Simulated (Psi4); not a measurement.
**A workflow on [C3H5]+ (SMILES C=C[CH2+])**

Aim: a structure relaxation (singlet [C3H5]+, BLYP/pcseg-1), then the energy (doublet [C3H5]2+, UBLYP/pcseg-1), then a geometry optimisation (doublet [C3H5]2+, UBLYP/pcseg-1), then a single-point energy (singlet [C3H5]+, BLYP/pcseg-1) of C3H5. 

The results are computed with Psi4 1.11.

## Step 1: The molecule

[C3H5]+ has 8 atoms, charge +1, and is taken as a singlet. As SMILES, `C=C[CH2+]`. The coordinates come from a GFN2-xTB relaxation. This is one conformer, not always the lowest. The run starts from this shape.

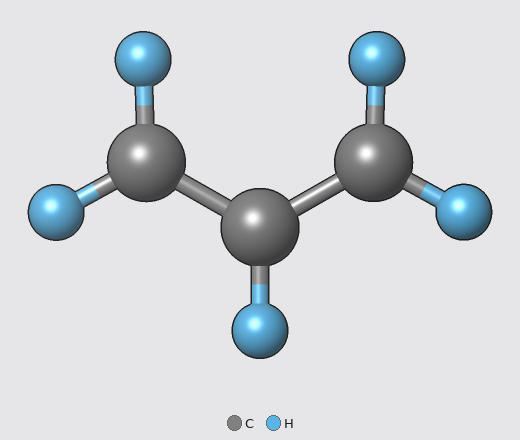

Viewed from a chosen angle; carbon grey, hydrogen blue.

## Step 2: A geometry optimisation at BLYP/pcseg-1 (density fitting) (run 1)

Input file job.in:

```
memory 1600 mb

molecule {
  1 1
  C     -0.431680     0.929200    -0.640040
  C      0.288370     0.270730     0.333130
  C      0.246320    -1.103190     0.426060
  H     -1.045870     0.390100    -1.354500
  H     -0.408640     2.010450    -0.726290
  H      0.892890     0.839450     1.032560
  H     -0.348010    -1.700610    -0.257880
  H      0.806630    -1.636120     1.186960
  units angstrom
}

set globals {
  basis pcseg-1
}

e_tot = opt("blyp")
```

On the command line:

```sh
$ psi4 -n 1 job.in job.out
```

job.out:

```text
Psi4 1.11 release

gradient() will perform analytic gradient computation.

   => Loading Basis Set <=

    Name: PCSEG-1
    Role: ORBITAL
    Keyword: BASIS

         ---------------------------------------------------------
                                   SCF
                              RKS Reference
                        1 Threads,   1525 MiB Core
         ---------------------------------------------------------

  ==> Geometry <==

    Molecular point group: c1
    Full point group: C1

    Geometry (in Angstrom), charge = 1, multiplicity = 1:

       Center              X                  Y                   Z               Mass
    ------------   -----------------  -----------------  -----------------  -----------------
         C           -0.459271085756     0.903288310108    -0.671953878336    12.000000000000
         C            0.260778914244     0.244818310108     0.301216121664    12.000000000000
         C            0.218728914244    -1.129101689892     0.394146121664    12.000000000000
[... 4 lines of this table left out ...]
         H            0.779038914244    -1.662031689892     1.155046121664     1.007825032230

  Running in c1 symmetry.

  Rotational constants: A =      1.72524  B =      0.36094  C =      0.29849 [cm^-1]
  Rotational constants: A =  51721.47463  B =  10820.71270  C =   8948.57173 [MHz]
  Nuclear repulsion =   65.336714178785371

  Charge       = 1
  Multiplicity = 1
  Electrons    = 22
  Nalpha       = 11
  Nbeta        = 11

  ==> Algorithm <==

  SCF Algorithm Type is DF.
  DIIS enabled.
  MOM disabled.
  Fractional occupation disabled.
  Guess Type is SAD.
  Energy threshold   = 1.00e-08
  Density threshold  = 1.00e-08
  Integral threshold = 1.00e-12

  ==> Primary Basis <==

  Basis Set: PCSEG-1
    Blend: PCSEG-1
    Number of shells: 33
    Number of basis functions: 67
    Number of Cartesian functions: 70
    Spherical Harmonics?: true
    Max angular momentum: 2

  ==> DFT Potential <==

   => LibXC <=

    Version 7.1.2

   => Composite Functional: BLYP <=

    BLYP GGA Exchange-Correlation Functional

    Deriv               =              1
    GGA                 =           TRUE
    Meta                =          FALSE

    Exchange Hybrid     =          FALSE
    MP2 Hybrid          =          FALSE

   => Exchange Functionals <=

    1.0000     XC_GGA_X_B88

   => Correlation Functionals <=

    1.0000     XC_GGA_C_LYP

   => LibXC Density Thresholds  <==

    XC_GGA_C_LYP:  1.00E-14
    XC_GGA_X_B88:  1.00E-15

   => Molecular Quadrature <=

    Radial Scheme          =       TREUTLER
    Pruning Scheme         =           NONE
    Nuclear Scheme         =       TREUTLER

    Blocking Scheme        =         OCTREE
    BS radius alpha        =              1
    Pruning alpha          =              1
    Radial Points          =             75
    Spherical Points       =            302
    Total Points           =         173129
    Total Blocks           =           1344
    Max Points             =            256
    Max Functions          =             67
    Weights Tolerance      =       1.00E-15

   => Loading Basis Set <=

    Name: (PCSEG-1 AUX)
    Role: JKFIT
    Keyword: DF_BASIS_SCF

  ==> Integral Setup <==

  DFHelper Memory: AOs need 0.012 GiB; user supplied 0.823 GiB.
  SCF_SUBTYPE=INCORE selected. In-core MEM_DF algorithm will be used.
  Using in-core AOs.

  ==> MemDFJK: Density-Fitted J/K Matrices <==

    J tasked:                   Yes
    K tasked:                    No
    wK tasked:                   No
    Memory [MiB]:               842
    Algorithm:                 Core
    Schwarz Cutoff:           1E-12
    Mask sparsity (%):       0.7129
    Fitting Condition:        1E-10

   => Auxiliary Basis Set <=

  Basis Set: (PCSEG-1 AUX)
    Blend: DEF2-UNIVERSAL-JKFIT
    Number of shells: 105
    Number of basis functions: 315
    Number of Cartesian functions: 367
    Spherical Harmonics?: true
    Max angular momentum: 4

  Cached 100.0% of DFT collocation blocks in 0.295 [GiB].

  Minimum eigenvalue in the overlap matrix is 4.0589459517E-03.
  Reciprocal condition number of the overlap matrix is 7.5887373274E-04.
    Using symmetric orthogonalization.

  ==> Pre-Iterations <==

  SCF Guess: Superposition of Atomic Densities via on-the-fly atomic UHF (no occupation information).

   -------------------------
    Irrep   Nso     Nmo
   -------------------------
     A         67      67
   -------------------------
    Total      67      67
   -------------------------

  ==> Iterations <==

                           Total Energy        Delta E     RMS |[F,P]|

   @DF-RKS iter SAD:  -116.57501476167246   -1.16575e+02   0.00000e+00
   @DF-RKS iter   1:  -116.65838972249085   -8.33750e-02   9.13462e-03 ADIIS/DIIS
   @DF-RKS iter   2:  -116.52034893990283    1.38041e-01   1.16776e-02 ADIIS/DIIS
   @DF-RKS iter   3:  -116.88162913812660   -3.61280e-01   1.35994e-03 ADIIS/DIIS
   @DF-RKS iter   4:  -116.88491072002172   -3.28158e-03   7.13436e-04 ADIIS/DIIS
   @DF-RKS iter   5:  -116.88604793570590   -1.13722e-03   1.15820e-04 ADIIS/DIIS
   @DF-RKS iter   6:  -116.88600368376858    4.42519e-05   1.64727e-04 ADIIS/DIIS
   @DF-RKS iter   7:  -116.88608553184238   -8.18481e-05   5.69553e-06 DIIS
   @DF-RKS iter   8:  -116.88608561353519   -8.16928e-08   1.26147e-06 DIIS
   @DF-RKS iter   9:  -116.88608561815124   -4.61606e-09   1.33826e-07 DIIS
   @DF-RKS iter  10:  -116.88608561821221   -6.09646e-11   1.03959e-08 DIIS
   @DF-RKS iter  11:  -116.88608561821253   -3.26850e-13   1.32287e-09 DIIS
  Energy and wave function converged.

  ==> Post-Iterations <==

[... 21 lines left out ...]
    Final Occupation by Irrep:
[... 9 lines left out ...]
    Nuclear Repulsion Energy =             65.3367141787853711
[... 1 line left out ...]
    Two-Electron Energy =                 114.4811685388606008
[... 1 line left out ...]
    Empirical Dispersion Energy =           0.0000000000000000
[... 1 line left out ...]
    Total Energy =                       -116.8860856182125332
[... 15 lines left out ...]
 Dipole Y            :          0.0906600           -0.2121385           -0.1214785
[... 74 lines left out ...]
    Weights Tolerance      =       1.00E-15
[... 49 lines left out ...]
	Measures of convergence in internal coordinates in au.
[... 6 lines left out ...]
	  Convergence Criteria     1.00e-06 *    3.00e-04 *             o    1.20e-03 *             o~
[... 137 lines left out ...]
                           Total Energy        Delta E     RMS |[F,P]|
[... 2 lines left out ...]
   @DF-RKS iter   1:  -116.88696116413179   -5.49025e-02   3.13429e-04 ADIIS/DIIS
[... 1 line left out ...]
   @DF-RKS iter   3:  -116.88724133130276   -4.28785e-04   5.05342e-05 DIIS
[... 1 line left out ...]
   @DF-RKS iter   5:  -116.88724652745005    1.97449e-07   1.74885e-05 DIIS
[... 1 line left out ...]
   @DF-RKS iter   7:  -116.88724745105701   -5.24565e-10   5.24241e-08 DIIS
[... 1 line left out ...]
  Energy and wave function converged.
[... 12 lines left out ...]
  @DF-RKS Final Energy:  -116.88724745106505
[... 4 lines left out ...]
    One-Electron Energy =                -277.5468324182458559
[... 1 line left out ...]
    DFT Exchange-Correlation Energy =     -17.6684679156413615
[... 1 line left out ...]
    VV10 Nonlocal Energy =                  0.0000000000000000
[... 15 lines left out ...]
 Dipole X            :          0.1026575           -0.2343548           -0.1316972
[... 1 line left out ...]
 Dipole Z            :          0.1171212           -0.2689539           -0.1518327
[... 90 lines left out ...]
	                                 ==> Convergence Check <==
[... 6 lines left out ...]
	   Step    Total Energy     Delta E     Max Force     RMS Force      Max Disp      RMS Disp
[... 71 lines left out ...]
    Weights Tolerance      =       1.00E-15
[... 21 lines left out ...]
   @DF-RKS iter   0:  -116.88844948059385   -1.16888e+02   5.83119e-05
[... 1 line left out ...]
   @DF-RKS iter   2:  -116.88725254432030    4.95152e-07   1.78212e-05 DIIS
[... 1 line left out ...]
   @DF-RKS iter   4:  -116.88725333755009   -3.28563e-09   1.14394e-06 DIIS
[... 1 line left out ...]
   @DF-RKS iter   6:  -116.88725334142607   -1.20940e-09   7.11553e-08 DIIS
[... 1 line left out ...]
  Energy and wave function converged.
[... 12 lines left out ...]
  @DF-RKS Final Energy:  -116.88725334144010
[... 4 lines left out ...]
    One-Electron Energy =                -277.6176697531627724
[... 1 line left out ...]
    DFT Exchange-Correlation Energy =     -17.6693737929306209
[... 1 line left out ...]
    VV10 Nonlocal Energy =                  0.0000000000000000
[... 15 lines left out ...]
 Dipole X            :          0.1028240           -0.2339610           -0.1311370
[... 1 line left out ...]
 Dipole Z            :          0.1205999           -0.2727072           -0.1521073
[... 90 lines left out ...]
	                                 ==> Convergence Check <==
[... 6 lines left out ...]
	   Step    Total Energy     Delta E     Max Force     RMS Force      Max Disp      RMS Disp
[... 71 lines left out ...]
    Weights Tolerance      =       1.00E-15
[... 21 lines left out ...]
   @DF-RKS iter   0:  -116.88743911831249   -1.16887e+02   2.44941e-05
[... 1 line left out ...]
   @DF-RKS iter   2:  -116.88725336661072   -7.40890e-09   2.46138e-06 DIIS
[... 1 line left out ...]
   @DF-RKS iter   4:  -116.88725338236921   -2.64923e-09   3.19517e-07 DIIS
[... 1 line left out ...]
   @DF-RKS iter   6:  -116.88725338266977   -1.00400e-10   3.45625e-08 DIIS
[... 1 line left out ...]
  Energy and wave function converged.
[... 16 lines left out ...]
    Virtual:

      12A     -0.413624    13A     -0.253507    14A     -0.163348
      15A     -0.152901    16A     -0.131283    17A     -0.089436
      18A     -0.089117    19A     -0.002359    20A      0.053631
[... 15 lines of this table left out ...]
      66A      2.972314    67A      3.225316

    Final Occupation by Irrep:
              A
    DOCC [    11 ]
    NA   [    11 ]
    NB   [    11 ]

  @DF-RKS Final Energy:  -116.88725338267305

   => Energetics <=

    Nuclear Repulsion Energy =             64.6100995374281126
    One-Electron Energy =                -277.6269784956457443
    Two-Electron Energy =                 113.7990926214199447
    DFT Exchange-Correlation Energy =     -17.6694670458753684
    Empirical Dispersion Energy =           0.0000000000000000
    VV10 Nonlocal Energy =                  0.0000000000000000
    Total Energy =                       -116.8872533826730518

Computation Completed

Properties will be evaluated at   0.000000,   0.000000,   0.000000 [a0]

Properties computed using the SCF density matrix

 Multipole Moments:

 ------------------------------------------------------------------------------------
     Multipole            Electronic (a.u.)      Nuclear  (a.u.)        Total (a.u.)
 ------------------------------------------------------------------------------------

 L = 1.  Multiply by 2.5417464519 to convert [e a0] to [Debye]
 Dipole X            :          0.1060348           -0.2377993           -0.1317645
 Dipole Y            :          0.0981995           -0.2216555           -0.1234560
 Dipole Z            :          0.1197890           -0.2713653           -0.1515763
 Magnitude           :                                                    0.2357512

 ------------------------------------------------------------------------------------

	total time  =          3 seconds =       0.05 minutes

         ------------------------------------------------------------
                                   SCF GRAD
         ------------------------------------------------------------

  ==> Geometry <==

    Molecular point group: c1
    Full point group: C1

    Geometry (in Angstrom), charge = 1, multiplicity = 1:

       Center              X                  Y                   Z               Mass
    ------------   -----------------  -----------------  -----------------  -----------------
         C           -0.463590611594     0.908030118365    -0.679406658212    12.000000000000
         C            0.266766784602     0.250811872685     0.308543591819    12.000000000000
         C            0.218127640772    -1.138984459477     0.395173970015    12.000000000000
[... 4 lines of this table left out ...]
         H            0.785303784473    -1.682910906734     1.165335971803     1.007825032230

  Nuclear repulsion =   64.610099537428113

   => Molecular Quadrature <=

    Radial Scheme          =       TREUTLER
    Pruning Scheme         =           NONE
    Nuclear Scheme         =       TREUTLER

    Blocking Scheme        =         OCTREE
    BS radius alpha        =              1
    Pruning alpha          =              1
    Radial Points          =             75
    Spherical Points       =            302
    Total Points           =         173186
    Total Blocks           =           1352
    Max Points             =            256
    Max Functions          =             67
    Weights Tolerance      =       1.00E-15

  -Total Gradient:
     Atom            X                  Y                   Z
    ------   -----------------  -----------------  -----------------
       1        0.000259895857    -0.000121682421    -0.000158643988
       2       -0.000031541558     0.000018416125     0.000053380932
       3       -0.000086490867     0.000084349211    -0.000024162316
[... 4 lines of this table left out ...]
       8        0.000047286269     0.000004747863     0.000003345596

	total time  =          0 seconds =       0.00 minutes

    			-----------------------------------------

    			 OPTKING 3.0: for geometry optimizations

    			        with contributions from

    			-----------------------------------------

	                            ===> Fragment 1 <==

	 Z (Atomic Numbers)          Masses                          Geom
	       6.000000            12.000000         -0.87605929  1.71592824 -1.28389251
	       6.000000            12.000000          0.50411616  0.47396575  0.58306289
	       6.000000            12.000000          0.41220150 -2.15236869  0.74677058
[... 4 lines of this table left out ...]
	       1.000000             1.007825          1.48400908 -3.18024071  2.20216583

	 - Coordinate -           - BOHR/RAD -       - ANG/DEG -
	 R(1,2)           =         2.633036           1.393343
	 R(1,4)           =         2.080869           1.101148
	 R(1,5)           =         2.079293           1.100315
[... 20 lines of this table left out ...]
	 D(6,2,3,8)       =        -0.000531          -0.030428

	        --- Internal Coordinate Step in ANG or DEG, aJ/ANG or AJ/DEG ---
	-------------------------------------------------------------------------------
	           Coordinate      Previous         Force          Change          New
	           ----------      --------        ------          ------        ------
	               R(1,2)       1.39334        0.00059        0.00009       1.39343
	               R(1,4)       1.10115       -0.00020       -0.00006       1.10109
	               R(1,5)       1.10031       -0.00019       -0.00004       1.10027
[... 20 lines of this table left out ...]
	           D(6,2,3,8)      -0.03043        0.00000        0.04001       0.00959
	-------------------------------------------------------------------------------

	                                 ==> Convergence Check <==

	Measures of convergence in internal coordinates in au.

	Criteria marked as inactive (o), active & met (*), and active & unmet ( ).

	----------------------------------------------------------------------------------------------
	   Step    Total Energy     Delta E     Max Force     RMS Force      Max Disp      RMS Disp
	----------------------------------------------------------------------------------------------
	  Convergence Criteria     1.00e-06 *    3.00e-04 *             o    1.20e-03 *             o
	----------------------------------------------------------------------------------------------
	     4    -116.88725338   -4.12e-08 *    1.00e-04 *    5.02e-05 o    2.04e-03      8.08e-04 o  ~
	----------------------------------------------------------------------------------------------

Next Geometry in Ang
	Fragment 1 (Ang)

	    C  -0.4643952098   0.9082674432  -0.6788347151
	    C   0.2665177855   0.2507839298   0.3086511143
	    C   0.2183502595  -1.1391236011   0.3951611160
[... 4 lines of this table left out ...]
	    H   0.7854835290  -1.6830989329   1.1652614291

    Final optimized geometry and variables:
    Molecular point group: c1
    Full point group: C1

    Geometry (in Angstrom), charge = 1, multiplicity = 1:

    C           -0.463590611594     0.908030118365    -0.679406658212
    C            0.266766784602     0.250811872685     0.308543591819
    C            0.218127640772    -1.138984459477     0.395173970015
[... 4 lines of this table left out ...]
    H            0.785303784473    -1.682910906734     1.165335971803

    Psi4 run time: 0:00:14.80

[set-up sections that repeat, and orbital energies of the middle runs, are left out above]
```

Standard output:

```text
Optimizer: Optimization complete!
```

It took 16 s on 1 thread of Intel Xeon Platinum 8488C (Sapphire Rapids), shared host; peak memory 0.56 GiB.

The path in brief:

```
step  energy from the first frame kept (eV)  largest force (eV/Å)
   0                                 0.0000                0.5563
   1                                -0.0316                0.0390
   2                                -0.0318                0.0174
   3                                -0.0318                0.0169
```

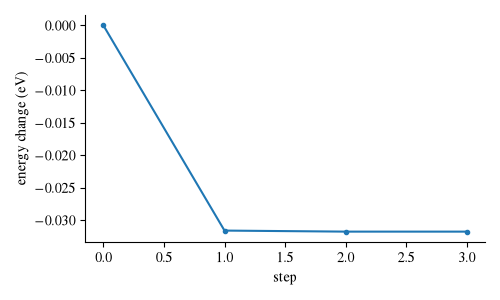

Energy along the run.

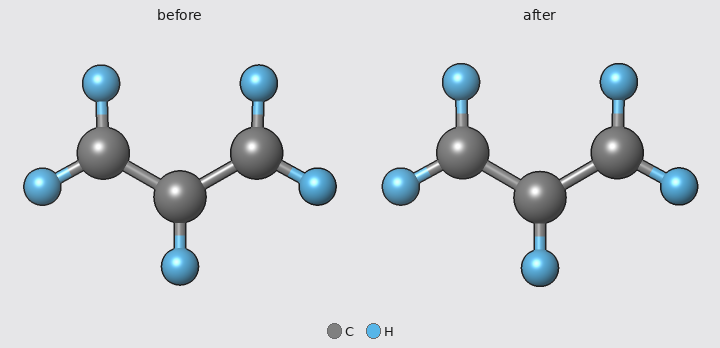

Before and after, at one scale.

After the run. Bond lengths: C1–C2 1.393 Å, C2–C3 1.393 Å, C1–H4 1.101 Å, C1–H5 1.100 Å, C2–H6 1.098 Å, C3–H7 1.101 Å, C3–H8 1.100 Å. Angles: C1–C2–C3 119.8°, C1–C2–H6 120.1°, C3–C2–H6 120.1°, C2–C1–H4 121.5°, C2–C1–H5 121.2°, C2–C3–H7 121.5°, C2–C3–H8 121.2°, H4–C1–H5 117.3°, H7–C3–H8 117.3°.

## Step 3: Doublet [C3H5]2+: a single-point energy at UBLYP/pcseg-1 (density fitting) (run 2)

Input file input.in:

```
memory 1600 mb

molecule {
  2 2
  C     -0.82392059     1.76489460    -1.22358444
  C      0.55625600     0.52293257     0.64337049
  C      0.46434161    -2.10340313     0.80707935
  H     -1.99892962     0.71760082    -2.58466535
  H     -0.78768131     3.83697929    -1.39273193
  H      1.71205218     1.61002587     1.98099045
  H     -0.68024282    -3.23530939    -0.51153374
  H      1.53614892    -3.13127430     2.26247460
  units au
}

set {
  basis pcseg-1
  reference uks
}

e = energy("blyp")
```

On the command line:

```sh
$ psi4 -i input.in -o input.out -n 1
```

input.out, shortened:

```text
[...]
  Running in c1 symmetry.
[...]
  Nuclear repulsion =   64.610090212880749
[...]
  Multiplicity = 2
[...]
  Nalpha       = 11
  Nbeta        = 10
[...]
    Number of basis functions: 67
[...]
   @DF-UKS iter   1:  -116.13874043167637    3.98801e-01   5.03200e-03 DIIS/ADIIS
[...]
   @DF-UKS iter   8:  -116.20704842717191   -8.92733e-09   3.33704e-07 DIIS
[...]
   @S^2 Observed:                7.512240544E-01
[...]
  @DF-UKS Final Energy:  -116.20704842717191
   => Energetics <=
    Nuclear Repulsion Energy =             64.6100902128807490
    One-Electron Energy =                -270.7881827309014966
    Two-Electron Energy =                 107.3596488994701730
    DFT Exchange-Correlation Energy =     -17.3886048086213307
    Empirical Dispersion Energy =           0.0000000000000000
    VV10 Nonlocal Energy =                  0.0000000000000000
    Total Energy =                       -116.2070484271719124
[...]
```

Wall time 5.7 s (1 thread of Intel Xeon Platinum 8488C (Sapphire Rapids), shared host); peak memory 0.52 GiB.

[end of part 1 of 3]
